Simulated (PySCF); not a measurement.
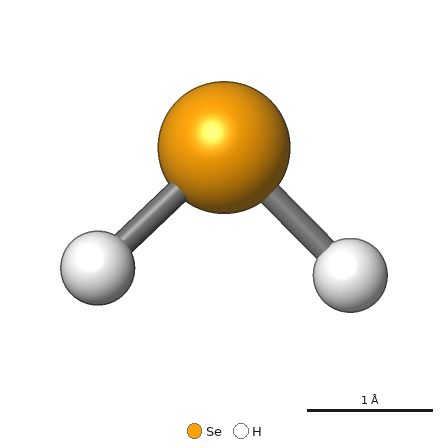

Every bond is drawn as one stick, whatever its order.

Computed geometry: GFN2-xTB optimisation. No frequency run is at hand to confirm it as a minimum.

What does the picture show?

The molecule is H₂Se. SMILES: `[SeH2]`. This geometry has C2v symmetry. Coordination: 1 Se bent.

The parts below concern this one geometry. Atoms keep their numbers from picture to picture.

### Shape

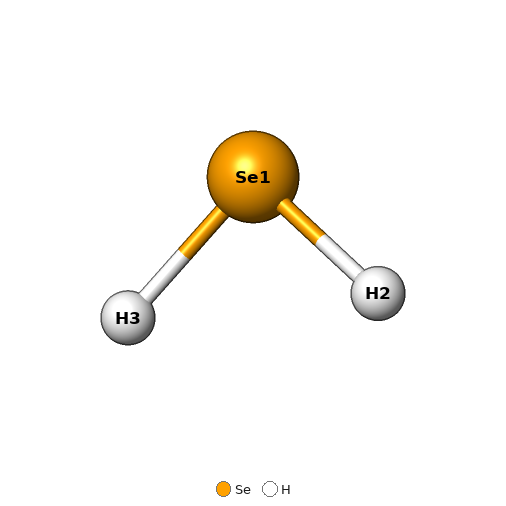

The atoms are numbered. No frequency run is at hand to confirm it as a minimum.

Give these bond angles: H2–Se1–H3.

| angle | degrees |
| --- | --- |
| H2–Se1–H3 | 91.4 |

### Dipole moment

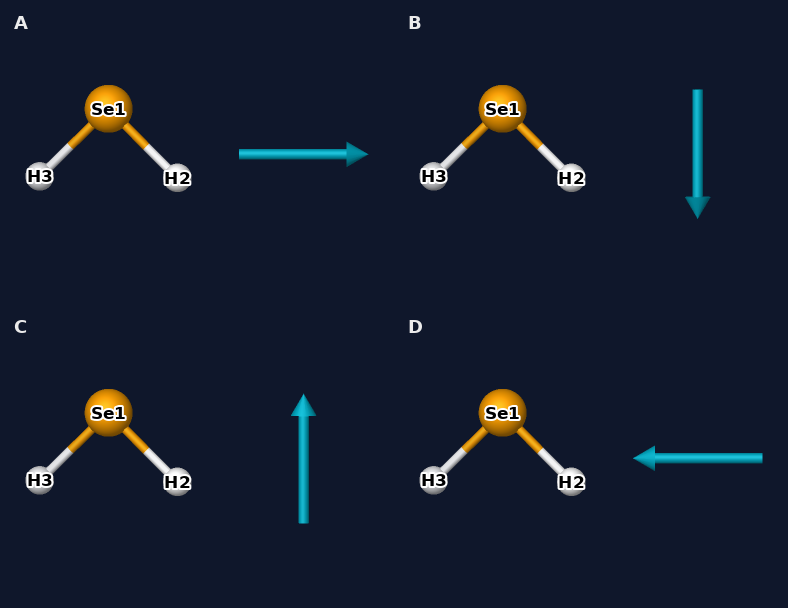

The same molecule four times, each with an arrow. No frequency run is at hand to confirm it as a minimum. Level of theory: PBE0/pcSseg-1, gas phase (PySCF 2.14.0).

> Which arrow points along the dipole moment, from the negative to the positive end?

B. The dipole moment is 0.98 D; it points from the side of Se1 to the side of H2, H3 (the outermost atoms at the two ends).

### Bond orders

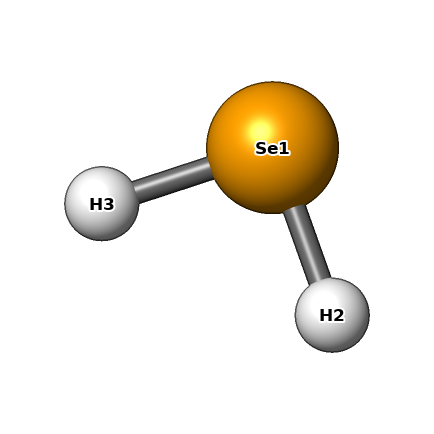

The thickness of each stick grows with its Mayer bond order. No frequency run is at hand to confirm it as a minimum. Method: PBE0/pcSseg-1 (PySCF 2.14.0).

List the Mayer bond orders of Se1–H2 (one bond of each equivalent set).

```json
{"bond": "Se1–H2", "Mayer order": "0.96", "length (Å)": "1.437"}
```

### Charges

The questions are on Mulliken charges. No frequency run is at hand to confirm it as a minimum. Method: PBE0/pcSseg-1, gas phase (PySCF 2.14.0).

List the Mulliken charges.

```csv
atom,value (e)
Se1,−0.23
H2,0.12
H3,0.12
```

Mulliken values depend strongly on the basis set and can even reverse the polarity of a bond. The geometry is semi-empirical. Around Se such bond lengths and angles can be off by a tenth of an ångström or more and by several degrees, and values that hang on the shape move with them.

Time and hardware: the PBE0/pcSseg-1 NMR shielding run behind this (3 atoms in its input) took 1.6 s of wall time on one thread (processor not recorded).
